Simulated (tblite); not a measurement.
## C₅H₁₃BSSi: geometry relaxation

- system: C₅H₁₃BSSi
- method: GFN2-xTB geometry optimisation, gas phase (tblite 0.8.0)

It belongs to a series of runs on one base structure; here: H on C replaced by cPr.

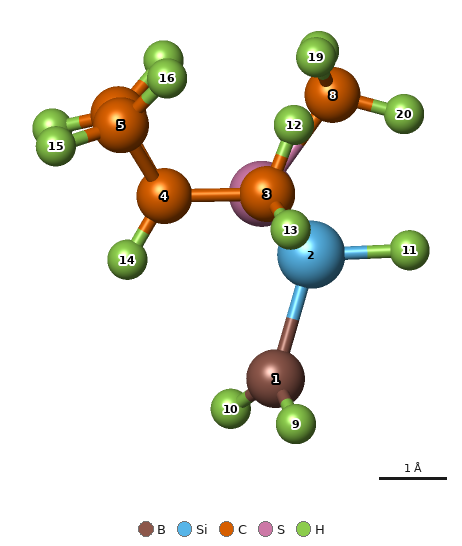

Figure 1. The structure as given in the input (ball-and-stick view, seen at a tilt; atoms are numbered from 1 in the order of the input).

**Input**
```
{"job": {"kind": "relax", "xc": "GFN2-xTB", "basis": "xTB"}, "charge": 0, "multiplicity": 1}
B      0.157700     2.975200    -0.113900
Si     0.992100     1.244500     0.036400
C      0.178800     0.018700    -1.110300
C     -1.302700    -0.157400    -0.739600
C     -1.945200    -1.426300    -1.284400
C     -1.614300    -1.337900     0.186300
S      0.847200     0.566100     2.082400
C      2.083900    -0.757600     1.895700
H      0.127900     3.523400    -1.157200
H     -0.362800     3.474600     0.834300
H      2.409900     1.374200    -0.327500
H      0.731500    -0.936900    -1.087600
H      0.218800     0.431600    -2.134200
H     -1.980200     0.708800    -0.666800
H     -3.031900    -1.323600    -1.509500
H     -1.280100    -2.104300    -1.851300
H     -2.491400    -1.181200     0.847500
H     -0.744600    -1.967600     0.494700
H      1.735900    -1.496600     1.142200
H      3.062200    -0.334700     1.595100
H      2.198300    -1.276100     2.867400
```

The first line tells a small driver script what to run in tblite; the rest is the geometry in Å.

Machine: 1 CPU thread, shared host.

Command:
```bash
OMP_NUM_THREADS=1 python <driver script> task.json out
```

**Output**
```
step      E/eV     max force
  0    -639.10402    1.651
  1    -639.29880    1.020
  2    -639.43618    0.530
  3    -639.46750    0.439
  4    -639.51213    0.403
  5    -639.53174    0.349
  6    -639.54822    0.277
  7    -639.55554    0.204
  8    -639.56175    0.138
  9    -639.56637    0.161
 10    -639.57061    0.163
 11    -639.57423    0.159
 12    -639.57741    0.125
 13    -639.57964    0.113
 14    -639.58094    0.094
 15    -639.58179    0.058
 16    -639.58250    0.057
 17    -639.58314    0.066
 18    -639.58364    0.070
 19    -639.58405    0.051
 20    -639.58444    0.057
 21    -639.58484    0.054
 22    -639.58524    0.058
 23    -639.58563    0.054
 24    -639.58601    0.056
 25    -639.58642    0.056
 26    -639.58684    0.050
 27    -639.58724    0.055
 28    -639.58762    0.057
 29    -639.58796    0.067
 30    -639.58824    0.049
 31    -639.58846    0.034
 32    -639.58867    0.031
 33    -639.58893    0.044
 34    -639.58925    0.054
 35    -639.58959    0.057
 36    -639.58991    0.050
 37    -639.59020    0.035
 38    -639.59051    0.047
 39    -639.59083    0.049
 40    -639.59113    0.057
 41    -639.59143    0.049
 42    -639.59175    0.057
 43    -639.59213    0.063
 44    -639.59256    0.051
 45    -639.59297    0.047
 46    -639.59332    0.044
 47    -639.59363    0.039
 48    -639.59396    0.042
 49    -639.59431    0.050
 50    -639.59470    0.076
 51    -639.59512    0.073
 52    -639.59547    0.041
 53    -639.59568    0.032
 54    -639.59582    0.027
 55    -639.59598    0.035
 56    -639.59621    0.047
 57    -639.59654    0.054
 58    -639.59690    0.057
 59    -639.59730    0.059
 60    -639.59789    0.057
 61    -639.59908    0.066
 62    -639.59979    0.071
 63    -639.60091    0.080
 64    -639.60177    0.074
 65    -639.60293    0.102
 66    -639.60387    0.124
 67    -639.60487    0.119
 68    -639.60570    0.066
 69    -639.60619    0.043
 70    -639.60668    0.052
 71    -639.60748    0.062
 72    -639.60816    0.049
 73    -639.60868    0.053
 74    -639.60908    0.044
 75    -639.60935    0.096
 76    -639.60977    0.048
 77    -639.61021    0.032
 78    -639.61058    0.038
 79    -639.61105    0.051
 80    -639.61151    0.052
 81    -639.61204    0.041
 82    -639.61235    0.039
 83    -639.61222    0.084
 84    -639.61267    0.032
 85    -639.61279    0.026
 86    -639.61303    0.029
 87    -639.61309    0.033
 88    -639.61324    0.026
 89    -639.61332    0.023
 90    -639.61342    0.016
 91    -639.61351    0.021
 92    -639.61363    0.031
 93    -639.61375    0.030
 94    -639.61388    0.023
 95    -639.61404    0.022
 96    -639.61424    0.026
 97    -639.61447    0.040
 98    -639.61474    0.038
 99    -639.61477    0.109
100    -639.61520    0.033
101    -639.61537    0.023
102    -639.61561    0.035
103    -639.61573    0.035
104    -639.61599    0.029
105    -639.61616    0.023
106    -639.61634    0.029
107    -639.61646    0.028
108    -639.61659    0.022
109    -639.61671    0.028
110    -639.61679    0.028
111    -639.61686    0.028
112    -639.61692    0.026
113    -639.61699    0.024
114    -639.61706    0.031
115    -639.61721    0.040
116    -639.61738    0.039
117    -639.61755    0.030
118    -639.61767    0.024
119    -639.61775    0.023
120    -639.61783    0.021
121    -639.61794    0.023
122    -639.61809    0.019
123    -639.61822    0.019
124    -639.61829    0.018
125    -639.61833    0.015
126    -639.61836    0.012
127    -639.61838    0.009
```

**Trajectory as extended XYZ (Å, eV, eV/Å), 5 of the 128 frames kept, from step=0 to step=127**
```
21
Properties=species:S:1:pos:R:3:forces:R:3 step=0 energy=-639.10402
B     0.1577    2.9752   -0.1139   -0.5530   0.5750   0.2980
Si    0.9921    1.2445    0.0364    0.2280   1.1800   0.4610
C     0.1788    0.0187   -1.1103   -0.8010  -0.1260  -0.6000
C    -1.3027   -0.1574   -0.7396    0.2090  -1.6370   0.0490
C    -1.9452   -1.4263   -1.2844   -0.3180   0.3230   0.3250
C    -1.6143   -1.3379    0.1863   -0.0490   0.4630  -0.3250
S     0.8472    0.5661    2.0824    0.4260  -0.2580  -0.1160
C     2.0839   -0.7576    1.8957    0.3690  -0.7360   0.1140
H     0.1279    3.5234   -1.1572   -0.0180  -0.0410   0.3130
H    -0.3628    3.4746    0.8343    0.2050  -0.0510  -0.5430
H     2.4099    1.3742   -0.3275    0.2880  -0.2950   0.1010
H     0.7315   -0.9369   -1.0876   -0.5820   0.2520  -0.2160
H     0.2188    0.4316   -2.1342    0.1240  -0.3480   0.2790
H    -1.9802    0.7088   -0.6668    0.8230  -0.3250  -0.0570
H    -3.0319   -1.3236   -1.5095    1.1770  -0.5200  -0.2680
H    -1.2801   -2.1043   -1.8513   -0.9900   0.5650   0.0650
H    -2.4914   -1.1812    0.8475    1.1110  -0.4640  -0.1800
H    -0.7446   -1.9676    0.4947   -1.1610   0.7770   0.1720
H     1.7359   -1.4966    1.1422    0.2720   0.5370   0.5080
H     3.0622   -0.3347    1.5951   -0.6420  -0.2320   0.1600
H     2.1983   -1.2761    2.8674   -0.1150   0.3630  -0.5420
21
Properties=species:S:1:pos:R:3:forces:R:3 step=32 energy=-639.58867
B     0.0920    3.0741   -0.0829   -0.0010  -0.0160  -0.0020
Si    0.9953    1.3488    0.0188   -0.0140   0.0260  -0.0060
C     0.1721    0.0374   -1.1339    0.0120   0.0070  -0.0080
C    -1.2727   -0.2264   -0.7798    0.0030   0.0150   0.0090
C    -1.9692   -1.4593   -1.2781    0.0120   0.0060   0.0080
C    -1.6253   -1.3230    0.1755   -0.0050  -0.0140  -0.0090
S     0.9830    0.5933    2.0592    0.0130   0.0050  -0.0200
C     2.1227   -0.8194    1.9210   -0.0120   0.0190  -0.0020
H     0.0879    3.6527   -1.1000    0.0030  -0.0040   0.0310
H    -0.4692    3.5629    0.8170    0.0020  -0.0250  -0.0120
H     2.4312    1.3095   -0.3390   -0.0240  -0.0150   0.0120
H     0.7254   -0.9029   -1.1171   -0.0100  -0.0170   0.0050
H     0.2278    0.4090   -2.1596    0.0020   0.0010  -0.0270
H    -1.8777    0.6728   -0.7257    0.0040   0.0170  -0.0040
H    -3.0051   -1.3814   -1.5731    0.0090  -0.0060   0.0050
H    -1.4041   -2.1628   -1.8717    0.0110   0.0100   0.0110
H    -2.4199   -1.1613    0.8875    0.0000  -0.0020  -0.0080
H    -0.8231   -1.9351    0.5589   -0.0030   0.0050   0.0230
H     1.7417   -1.5333    1.1985   -0.0080   0.0030   0.0050
H     3.1027   -0.4622    1.6208    0.0000  -0.0110  -0.0050
H     2.1757   -1.2764    2.9032    0.0050  -0.0040  -0.0050
21
Properties=species:S:1:pos:R:3:forces:R:3 step=64 energy=-639.60177
B     0.0383    3.0435   -0.0357   -0.0300   0.0410  -0.0040
Si    1.0152    1.3611   -0.0082   -0.0200   0.0150   0.0130
C     0.2116    0.0292   -1.1481   -0.0670  -0.0020   0.0080
C    -1.2447   -0.2087   -0.8182   -0.0260  -0.0110   0.0110
C    -1.9171   -1.4874   -1.2248    0.0080   0.0180  -0.0520
C    -1.6353   -1.2158    0.2213    0.0220   0.0010  -0.0140
S     1.0464    0.6253    2.0375    0.0190  -0.0120  -0.0170
C     2.0910   -0.8524    1.8577    0.0100  -0.0080  -0.0020
H     0.2011    3.8110   -0.9039    0.0060  -0.0240   0.0310
H    -0.7506    3.3160    0.7835    0.0200  -0.0080  -0.0390
H     2.4413    1.3233   -0.3908    0.0330   0.0190   0.0080
H     0.7578   -0.9150   -1.0962   -0.0360   0.0200   0.0150
H     0.2932    0.3771   -2.1814   -0.0130  -0.0270   0.0050
H    -1.8538    0.6885   -0.8739    0.0300  -0.0070   0.0020
H    -2.9371   -1.4402   -1.5738   -0.0380  -0.0170   0.0220
H    -1.3283   -2.2376   -1.7296    0.0410  -0.0200  -0.0030
H    -2.4626   -1.0097    0.8834    0.0190   0.0640  -0.0320
H    -0.8469   -1.7802    0.6942    0.0150  -0.0210   0.0120
H     1.5991   -1.5744    1.2135   -0.0040  -0.0020   0.0350
H     3.0536   -0.5739    1.4396   -0.0080   0.0160   0.0170
H     2.2187   -1.2628    2.8535    0.0170  -0.0350  -0.0180
21
Properties=species:S:1:pos:R:3:forces:R:3 step=95 energy=-639.61404
B    -0.0427    3.0178    0.0267    0.0080  -0.0110  -0.0030
Si    1.0044    1.3785   -0.0059    0.0040  -0.0130  -0.0130
C     0.2442    0.0218   -1.1478    0.0100   0.0030   0.0060
C    -1.2282   -0.1909   -0.8923    0.0010   0.0010  -0.0110
C    -1.8513   -1.5324   -1.1421   -0.0040  -0.0070   0.0000
C    -1.6729   -1.0354    0.2613   -0.0150  -0.0150  -0.0050
S     1.1134    0.5791    2.0223    0.0020   0.0110  -0.0020
C     2.0938   -0.9318    1.7581    0.0050  -0.0060  -0.0070
H     0.3674    3.9984   -0.4576    0.0100   0.0080   0.0040
H    -1.1157    3.0589    0.4855   -0.0010  -0.0050   0.0160
H     2.4308    1.4081   -0.4006   -0.0130  -0.0040   0.0120
H     0.7725   -0.9230   -1.0098   -0.0020  -0.0040  -0.0080
H     0.3919    0.3091   -2.1916    0.0010   0.0070   0.0120
H    -1.8374    0.6755   -1.1237   -0.0040   0.0110  -0.0020
H    -2.8506   -1.5716   -1.5497    0.0090  -0.0070  -0.0040
H    -1.2126   -2.3325   -1.4866   -0.0070  -0.0040   0.0110
H    -2.5488   -0.7383    0.8169    0.0030   0.0070   0.0050
H    -0.9153   -1.4988    0.8744   -0.0170   0.0000  -0.0070
H     1.4893   -1.6795    1.2545   -0.0030   0.0040  -0.0130
H     2.9753   -0.6986    1.1702    0.0110   0.0080  -0.0020
H     2.3835   -1.2975    2.7373    0.0010   0.0190   0.0110
21
Properties=species:S:1:pos:R:3:forces:R:3 step=127 energy=-639.61838
B    -0.0262    3.0086    0.0904   -0.0070   0.0010  -0.0030
Si    0.9861    1.3526   -0.0254   -0.0030  -0.0010   0.0000
C     0.2289   -0.0131   -1.1565    0.0050   0.0040   0.0010
C    -1.2534   -0.2089   -0.9450    0.0020   0.0020   0.0020
C    -1.8703   -1.5628   -1.1415    0.0000  -0.0010   0.0030
C    -1.7459   -0.9862    0.2367   -0.0040   0.0010   0.0010
S     1.1194    0.5727    2.0105    0.0060  -0.0060   0.0010
C     2.1621   -0.8967    1.7507    0.0020   0.0010   0.0020
H     0.4412    4.0243   -0.2492   -0.0070  -0.0040   0.0020
H    -1.1205    3.0324    0.4984    0.0010   0.0010  -0.0030
H     2.4104    1.3786   -0.4252    0.0030  -0.0030  -0.0030
H     0.7422   -0.9614   -0.9877   -0.0020  -0.0010  -0.0040
H     0.4098    0.2538   -2.2004    0.0010  -0.0020  -0.0010
H    -1.8503    0.6445   -1.2474    0.0040  -0.0030  -0.0010
H    -2.8523   -1.6279   -1.5857    0.0020   0.0050  -0.0040
H    -1.2213   -2.3833   -1.4105   -0.0010   0.0050   0.0010
H    -2.6418   -0.6556    0.7390   -0.0010   0.0050   0.0050
H    -1.0145   -1.4133    0.9051   -0.0010  -0.0030   0.0000
H     1.5908   -1.6648    1.2387    0.0050  -0.0020   0.0010
H     3.0394   -0.6266    1.1717   -0.0030   0.0030   0.0040
H     2.4572   -1.2500    2.7330   -0.0030  -0.0010  -0.0030
```

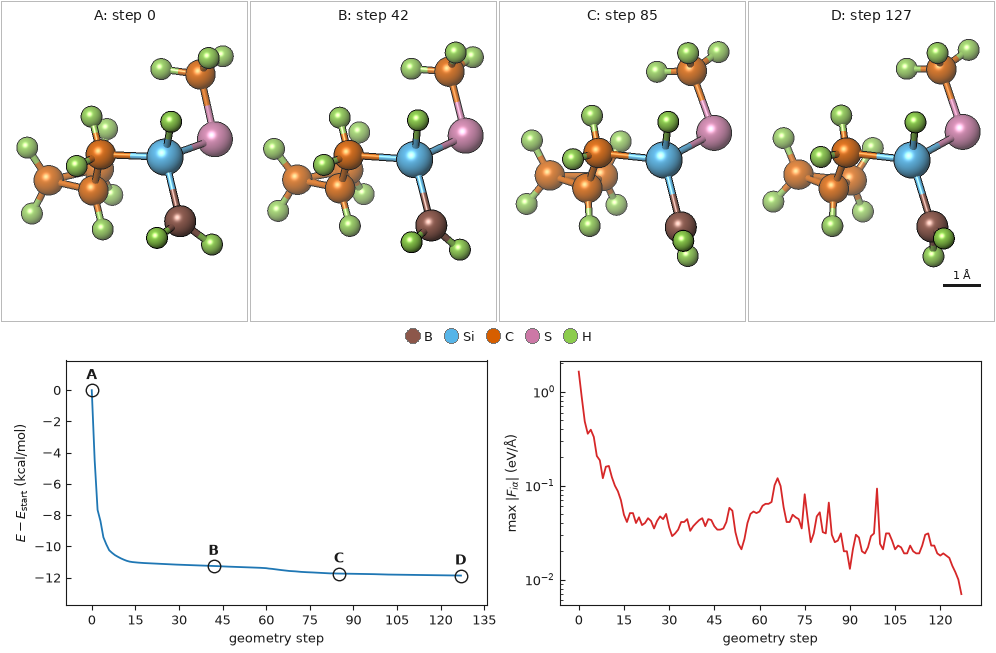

Figure 2. Frames of the relaxation (ball-and-stick view, seen at a tilt) above the curves, on which the letters mark them (steps are counted from 0).

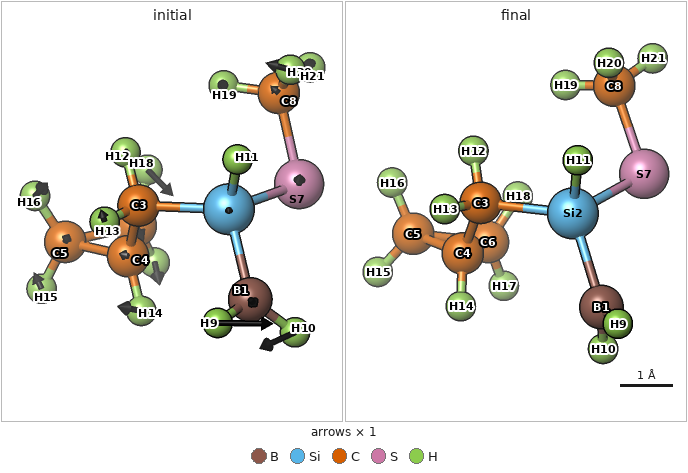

Figure 3. Before (left) and after (right) the relaxation, at one scale (ball-and-stick view, seen at a tilt). The black arrows give the displacements, at true length. The atom that moves furthest after the best rigid fit is H9 (1.09 Å). By element the largest moves are H 1.09 Å, C 0.37 Å, B 0.29 Å, S 0.28 Å, Si 0.12 Å. Distances before and after: Si2–C3 1.865 → 1.928 Å, C6–H18 1.117 → 1.079 Å, C5–H15 1.115 → 1.080 Å, C4–C6 1.532 → 1.498 Å. Among the angles that change: B1–Si2–H11 108.6° → 120.2°, H15–C5–H16 122.6° → 113.5°, H17–C6–H18 122.0° → 113.3°. The energy falls by 11.9 kcal/mol in 127 geometry steps. The largest force component goes from 1.6 to 0.007 eV/Å. (Atoms are counted from 1 in the order of the input.)

**Summary**

| quantity | value |
| --- | --- |
| outcome | converged |
| total energy | −639.6184 eV |
| wall time | 2 s |
| peak memory | 0.18 GiB |

Hardware: one thread of Arm Neoverse N1. The machine was shared with other jobs.
